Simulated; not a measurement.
## Molecular dynamics of Si2H3ClO (part 2 of 2)

Continued. System: Si2H3ClO, SMILES Cl[SiH]1O[SiH2]1. Method: RKS PBE-d3bj/6-31G*. The geometry comes from this level: PBE0-D4/def2-TZVP.

Geometry of the input (Å):
```
Cl -2.6275  -0.5782  -0.3367
Si -0.7442  0.1068  -0.7253
O  0.4777  -0.9911  -0.3949
Si 0.8491  0.1970  0.7704
H  -0.7480  0.6204  -2.1106
H  0.6795  -0.2574  2.1710
H  2.1747  0.8344  0.5804
```

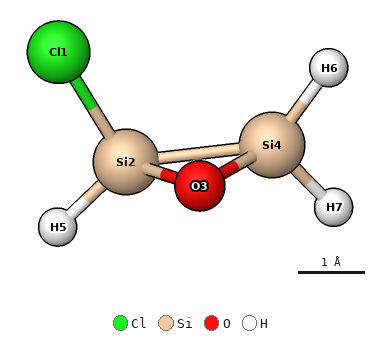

Figure 1. The geometry at step 30 of the log (ball-and-stick view, seen at a tilt; atoms are numbered from 1 in the order of the input).

### Trajectory as extended XYZ, continued
```
7
Properties=species:S:1:pos:R:3:forces:R:3 step=9 time_fs=9.0 energy=-30358.25078 temperature=458.5
Cl   -2.5710   -0.5790   -0.3187   -1.5533  -0.4801   0.1078
Si   -0.7591    0.1284   -0.7622    0.2182   1.4577  -0.5755
O     0.4311   -0.9670   -0.3721    0.8649  -2.7022  -0.9240
Si    0.8150    0.1609    0.7756    0.5417   1.5674   2.5385
H    -0.6358    0.5388   -2.2099   -0.2466  -0.0276   0.2370
H     0.8258   -0.2245    2.3514   -0.1013   0.2547  -1.6359
H     2.0335    0.9341    0.3891    0.2764  -0.0698   0.2521
7
Properties=species:S:1:pos:R:3:forces:R:3 step=11 time_fs=11.0 energy=-30358.19383 temperature=373.9
Cl   -2.5625   -0.5805   -0.3144   -1.6674  -0.4893   0.1150
Si   -0.7627    0.1389   -0.7725    0.6518   1.0403  -0.2587
O     0.4268   -0.9800   -0.3733    0.6659  -2.0573  -0.7013
Si    0.8116    0.1610    0.7808   -0.3312   0.6989   2.5378
H    -0.6310    0.5188   -2.2191   -0.2522   0.0449   0.1032
H     0.8458   -0.2318    2.3799   -0.1448   0.3342  -1.8466
H     1.9728    0.9215    0.3780    1.0779   0.4282   0.0507
7
Properties=species:S:1:pos:R:3:forces:R:3 step=13 time_fs=13.0 energy=-30358.28257 temperature=509.2
Cl   -2.5557   -0.5825   -0.3100   -1.7158  -0.4710   0.1172
Si   -0.7655    0.1508   -0.7831    1.0769   0.5080   0.1656
O     0.4241   -0.9979   -0.3761    0.4282  -1.2237  -0.4023
Si    0.8078    0.1622    0.7895   -0.5935   0.2506   1.6072
H    -0.6358    0.5006   -2.2245   -0.2316   0.1370  -0.1028
H     0.8602   -0.2267    2.3391   -0.1861   0.2538  -1.3982
H     1.9516    0.9242    0.3693    1.2219   0.5454   0.0133
7
Properties=species:S:1:pos:R:3:forces:R:3 step=15 time_fs=15.0 energy=-30358.39881 temperature=682.0
Cl   -2.5508   -0.5850   -0.3054   -1.6883  -0.4224   0.1104
Si   -0.7668    0.1635   -0.7936    1.4208  -0.0407   0.5260
O     0.4224   -1.0188   -0.3799    0.1927  -0.3464  -0.0934
Si    0.8033    0.1637    0.8002   -0.1012   0.5187  -0.5169
H    -0.6495    0.4875   -2.2337   -0.1973   0.2080  -0.2351
H     0.8676   -0.2124    2.2470   -0.1918  -0.0715  -0.0201
H     1.9751    0.9466    0.3618    0.5651   0.1542   0.2291
7
Properties=species:S:1:pos:R:3:forces:R:3 step=17 time_fs=17.0 energy=-30358.28872 temperature=520.3
Cl   -2.5477   -0.5879   -0.3007   -1.5808  -0.3419   0.0915
Si   -0.7662    0.1761   -0.8034    1.6206  -0.5341   0.6812
O     0.4211   -1.0405   -0.3839   -0.0034   0.4664   0.1684
Si    0.7986    0.1660    0.8102    0.4709   1.1039  -3.3042
H    -0.6707    0.4823   -2.2514   -0.1590   0.2307  -0.1795
H     0.8678   -0.2015    2.1562   -0.1389  -0.6151   2.0787
H     2.0202    0.9747    0.3631   -0.2094  -0.3099   0.4639
7
Properties=species:S:1:pos:R:3:forces:R:3 step=19 time_fs=19.0 energy=-30358.20574 temperature=399.0
Cl   -2.5463   -0.5913   -0.2959   -1.3995  -0.2324   0.0591
Si   -0.7634    0.1880   -0.8122    1.6280  -0.9429   0.6317
O     0.4199   -1.0612   -0.3876   -0.1346   1.1487   0.3470
Si    0.7945    0.1698    0.8159    0.8097   1.1048  -4.1411
H    -0.6981    0.4858   -2.2756   -0.1139   0.2087   0.0339
H     0.8626   -0.2131    2.1407   -0.1458  -0.7309   2.5181
H     2.0581    0.9916    0.3817   -0.6439  -0.5560   0.5513
7
Properties=species:S:1:pos:R:3:forces:R:3 step=20 time_fs=20.0 energy=-30358.26203 temperature=480.1
Cl   -2.5462   -0.5930   -0.2935   -1.2868  -0.1691   0.0381
Si   -0.7611    0.1935   -0.8163    1.5584  -1.1166   0.5704
O     0.4192   -1.0706   -0.3891   -0.1736   1.4323   0.4027
Si    0.7929    0.1723    0.8166    0.8918   0.7275  -3.3823
H    -0.7135    0.4906   -2.2878   -0.0862   0.1887   0.1559
H     0.8580   -0.2296    2.1699   -0.1961  -0.4792   1.6820
H     2.0686    0.9925    0.3989   -0.7075  -0.5836   0.5332
7
Properties=species:S:1:pos:R:3:forces:R:3 step=22 time_fs=22.0 energy=-30358.32583 temperature=577.8
Cl   -2.5470   -0.5967   -0.2886   -1.0328  -0.0328  -0.0119
Si   -0.7550    0.2033   -0.8240    1.3077  -1.4125   0.4779
O     0.4174   -1.0867   -0.3914   -0.2049   1.8834   0.4568
Si    0.7905    0.1778    0.8148    0.7627  -0.3008  -1.2904
H    -0.7466    0.5055   -2.3068   -0.0196   0.1480   0.3393
H     0.8426   -0.2733    2.2663   -0.2821   0.1702  -0.3625
H     2.0698    0.9779    0.4480   -0.5310  -0.4556   0.3908
7
Properties=species:S:1:pos:R:3:forces:R:3 step=24 time_fs=24.0 energy=-30358.23515 temperature=444.8
Cl   -2.5489   -0.6004   -0.2838   -0.7646   0.1050  -0.0688
Si   -0.7471    0.2112   -0.8310    0.9782  -1.6479   0.5168
O     0.4151   -1.0983   -0.3927   -0.1916   2.1806   0.4470
Si    0.7892    0.1830    0.8112    0.1878  -1.2141   0.0850
H    -0.7805    0.5261   -2.3132    0.0542   0.1215   0.3724
H     0.8166   -0.3113    2.3516   -0.2941   0.5589  -1.5008
H     2.0515    0.9463    0.5120    0.0301  -0.1039   0.1484
7
Properties=species:S:1:pos:R:3:forces:R:3 step=26 time_fs=26.0 energy=-30358.15401 temperature=324.5
Cl   -2.5517   -0.6040   -0.2789   -0.5053   0.2314  -0.1280
Si   -0.7379    0.2169   -0.8373    0.6379  -1.8226   0.7092
O     0.4124   -1.1047   -0.3928   -0.1546   2.3230   0.3826
Si    0.7880    0.1865    0.8077   -0.5503  -1.8336   0.6886
H    -0.8124    0.5515   -2.3057    0.1205   0.1169   0.2449
H     0.7793   -0.3285    2.3816   -0.2737   0.6750  -1.8092
H     2.0347    0.9108    0.5818    0.7255   0.3099  -0.0881
7
Properties=species:S:1:pos:R:3:forces:R:3 step=28 time_fs=28.0 energy=-30358.21675 temperature=422.2
Cl   -2.5550   -0.6074   -0.2743   -0.2699   0.3374  -0.1866
Si   -0.7277    0.2200   -0.8426    0.3169  -1.9192   0.9793
O     0.4093   -1.1055   -0.3921   -0.1057   2.3052   0.2708
Si    0.7862    0.1875    0.8050   -0.7761  -1.8574   0.6330
H    -0.8398    0.5814   -2.2890    0.1689   0.1266   0.0268
H     0.7315   -0.3205    2.3435   -0.2609   0.5812  -1.5232
H     2.0445    0.8864    0.6487    0.9267   0.4263  -0.2002
7
Properties=species:S:1:pos:R:3:forces:R:3 step=30 time_fs=30.0 energy=-30358.36319 temperature=644.0
Cl   -2.5586   -0.6104   -0.2698   -0.0650   0.4185  -0.2429
Si   -0.7171    0.2206   -0.8466    0.0061  -1.8948   1.1775
O     0.4059   -1.1007   -0.3907   -0.0411   2.1174   0.1202
Si    0.7833    0.1861    0.8032   -0.1726  -1.1096  -0.2477
H    -0.8609    0.6163   -2.2711    0.2024   0.1207  -0.1488
H     0.6733   -0.2907    2.2489   -0.3054   0.2144  -0.4411
H     2.0879    0.8772    0.7084    0.3757   0.1334  -0.2172
7
Properties=species:S:1:pos:R:3:forces:R:3 step=31 time_fs=31.0 energy=-30358.38305 temperature=675.0
Cl   -2.5605   -0.6117   -0.2676    0.0263   0.4502  -0.2702
Si   -0.7117    0.2199   -0.8480   -0.1570  -1.8201   1.2027
O     0.4042   -1.0964   -0.3898    0.0032   1.9579   0.0346
Si    0.7818    0.1847    0.8022    0.3062  -0.5279  -1.0419
H    -0.8686    0.6355   -2.2640    0.2176   0.0992  -0.1807
H     0.6400   -0.2717    2.1919   -0.3816  -0.0904   0.4756
H     2.1166    0.8754    0.7352   -0.0147  -0.0689  -0.2201
7
Properties=species:S:1:pos:R:3:forces:R:3 step=33 time_fs=33.0 energy=-30358.28079 temperature=531.4
Cl   -2.5642   -0.6141   -0.2635    0.1913   0.4996  -0.3233
Si   -0.7012    0.2166   -0.8496   -0.5252  -1.5276   1.0721
O     0.4007   -1.0843   -0.3882    0.1326   1.5098  -0.1496
Si    0.7791    0.1816    0.7989    1.2373   0.5842  -2.5711
H    -0.8777    0.6765   -2.2547    0.2494   0.0063  -0.1155
H     0.5610   -0.2393    2.1014   -0.6395  -0.6797   2.3145
H     2.1705    0.8680    0.7825   -0.6459  -0.3927  -0.2271
7
Properties=species:S:1:pos:R:3:forces:R:3 step=35 time_fs=35.0 energy=-30358.32233 temperature=595.9
Cl   -2.5677   -0.6158   -0.2597    0.3376   0.5370  -0.3752
Si   -0.6914    0.2113   -0.8497   -0.9604  -1.0722   0.7708
O     0.3976   -1.0686   -0.3868    0.3275   0.9032  -0.3453
Si    0.7780    0.1793    0.7922    1.4705   0.8173  -1.7865
H    -0.8772    0.7178   -2.2496    0.2742  -0.1338   0.0428
H     0.4580   -0.2308    2.0931   -0.5612  -0.5262   1.9206
H     2.2007    0.8460    0.8213   -0.8883  -0.5253  -0.2271
7
Properties=species:S:1:pos:R:3:forces:R:3 step=37 time_fs=37.0 energy=-30358.42664 temperature=754.9
Cl   -2.5708   -0.6170   -0.2564    0.4645   0.5669  -0.4255
Si   -0.6828    0.2044   -0.8488   -1.4264  -0.5394   0.4586
O     0.3953   -1.0506   -0.3863    0.5774   0.1817  -0.5364
Si    0.7789    0.1780    0.7833    0.7120   0.4153   0.5860
H    -0.8663    0.7542   -2.2429    0.2736  -0.2667   0.1604
H     0.3347   -0.2414    2.1546    0.0852   0.0938  -0.0321
H     2.1981    0.8043    0.8516   -0.6864  -0.4518  -0.2110
7
Properties=species:S:1:pos:R:3:forces:R:3 step=39 time_fs=39.0 energy=-30358.33085 temperature=616.8
Cl   -2.5735   -0.6176   -0.2535    0.5635   0.5883  -0.4707
Si   -0.6762    0.1968   -0.8472   -1.8508  -0.0268   0.2615
O     0.3943   -1.0322   -0.3871    0.8448  -0.5758  -0.7003
Si    0.7808    0.1772    0.7750   -0.4497   0.0933   2.1776
H    -0.8449    0.7805   -2.2304    0.2367  -0.3411   0.1499
H     0.2141   -0.2491    2.2173    0.6898   0.4516  -1.2611
H     2.1701    0.7456    0.8740   -0.0342  -0.1895  -0.1569
7
Properties=species:S:1:pos:R:3:forces:R:3 step=41 time_fs=41.0 energy=-30358.18272 temperature=396.1
Cl   -2.5755   -0.6176   -0.2511    0.6249   0.5975  -0.5057
Si   -0.6721    0.1891   -0.8453   -2.1622   0.3890   0.2081
O     0.3954   -1.0150   -0.3896    1.0760  -1.2689  -0.8196
Si    0.7820    0.1766    0.7696   -1.5410  -0.0425   2.7910
H    -0.8145    0.7941   -2.2124    0.1662  -0.3358   0.0001
H     0.1188   -0.2403    2.2339    1.0163   0.5275  -1.6127
H     2.1414    0.6796    0.8905    0.8198   0.1331  -0.0611
7
Properties=species:S:1:pos:R:3:forces:R:3 step=43 time_fs=43.0 energy=-30358.16928 temperature=378.7
Cl   -2.5769   -0.6168   -0.2492    0.6426   0.5912  -0.5258
Si   -0.6710    0.1819   -0.8430   -2.3105   0.6702   0.2334
O     0.3991   -1.0008   -0.3941    1.2176  -1.7935  -0.8772
Si    0.7812    0.1760    0.7679   -1.8460   0.1219   2.7738
H    -0.7776    0.7950   -2.1945    0.0775  -0.2707  -0.2220
H     0.0614   -0.2115    2.1901    1.0827   0.4333  -1.3901
H     2.1427    0.6179    0.9047    1.1360   0.2477   0.0078
7
Properties=species:S:1:pos:R:3:forces:R:3 step=44 time_fs=44.0 energy=-30358.22622 temperature=465.3
Cl   -2.5773   -0.6163   -0.2485    0.6339   0.5813  -0.5292
Si   -0.6716    0.1787   -0.8418   -2.3138   0.7625   0.2364
O     0.4020   -0.9953   -0.3971    1.2426  -1.9646  -0.8767
Si    0.7798    0.1757    0.7685   -1.5007   0.3378   2.5261
H    -0.7578    0.7914   -2.1882    0.0326  -0.2338  -0.3195
H     0.0483   -0.1905    2.1472    0.9885   0.3232  -1.0446
H     2.1594    0.5904    0.9118    0.9170   0.1937   0.0076
7
Properties=species:S:1:pos:R:3:forces:R:3 step=46 time_fs=46.0 energy=-30358.31629 temperature=601.3
Cl   -2.5776   -0.6146   -0.2475    0.5818   0.5479  -0.5225
Si   -0.6752    0.1729   -0.8391   -2.1695   0.8710   0.1455
O     0.4102   -0.9878   -0.4048    1.1926  -2.0870  -0.8036
Si    0.7757    0.1756    0.7722    0.0420   0.9064   1.2857
H    -0.7175    0.7776   -2.1853   -0.0517  -0.1930  -0.3977
H     0.0482   -0.1407    2.0366    0.3745  -0.0626   0.3325
H     2.2156    0.5400    0.9261    0.0302   0.0172  -0.0398
7
Properties=species:S:1:pos:R:3:forces:R:3 step=48 time_fs=48.0 energy=-30358.18582 temperature=413.2
Cl   -2.5773   -0.6123   -0.2470    0.4914   0.5005  -0.4998
Si   -0.6818    0.1683   -0.8361   -1.8299   0.8859  -0.0934
O     0.4212   -0.9852   -0.4144    1.0218  -1.9113  -0.6292
Si    0.7718    0.1768    0.7776    1.9416   1.3592  -0.7575
H    -0.6789    0.7563   -2.1972   -0.1322  -0.2139  -0.2744
H     0.0609   -0.0935    1.9401   -0.7322  -0.5598   2.3335
H     2.2734    0.4903    0.9390   -0.7606  -0.0606  -0.0793
7
Properties=species:S:1:pos:R:3:forces:R:3 step=50 time_fs=50.0 energy=-30358.15900 temperature=379.4
Cl   -2.5765   -0.6095   -0.2471    0.3756   0.4466  -0.4642
Si   -0.6909    0.1648   -0.8333   -1.3274   0.7772  -0.3718
O     0.4348   -0.9872   -0.4255    0.7618  -1.4922  -0.3817
Si    0.7703    0.1797    0.7821    2.4004   1.1534  -1.3099
H    -0.6453    0.7266   -2.2194   -0.2164  -0.2539  -0.0297
H     0.0480   -0.0664    1.9283   -0.9310  -0.6243   2.6361
H     2.3036    0.4383    0.9490   -1.0631  -0.0068  -0.0787
```

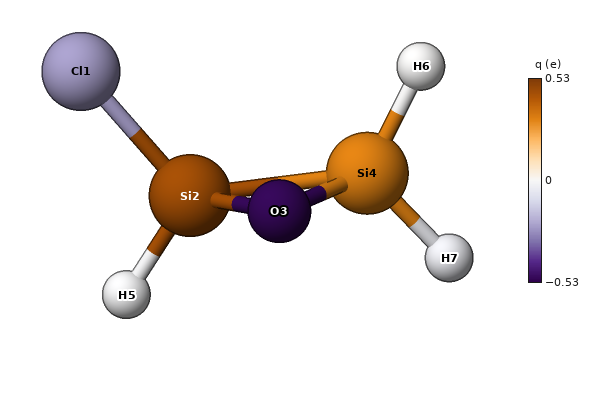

Figure 2. Mulliken charges, as the colour of each atom (ball-and-stick view, seen at a tilt; atoms are numbered from 1 in the order of the input). By element: Cl −0.23, Si +0.32 to +0.45, O −0.50 and H −0.03 to 0.00 e.

### Results in brief

| quantity | value |
| --- | --- |
| outcome | finished |
| mean temperature over the second half | 511 K |
| trajectory | 50 steps, 50 fs |
| ensemble | nvt_nose_hoover |
| temperature in the input | 1000 K |
| time step | 1 fs |
| potential energy (last step) | −30358.1590 eV |
| mean-field energy (last step) | −30357.9834 eV |
| dispersion energy (last step) | −0.1756 eV |
| SCF solution under orbital rotations (last step) | stable |
| largest force (length of the vector) (last step) | 2.968 eV/Å |
| dipole moment (last step) | 2.21 D |
| wall time | 66 s (CPU time 2.1 min) |
| peak memory | 0.4 GiB |

### Notes

So short a trajectory is not equilibrated. The mean temperature stays far from the 1000 K of the thermostat over the second half: the run isn't equilibrated.

Hardware: 2 threads of Arm Neoverse V1. The host was shared, and the program was a development build.
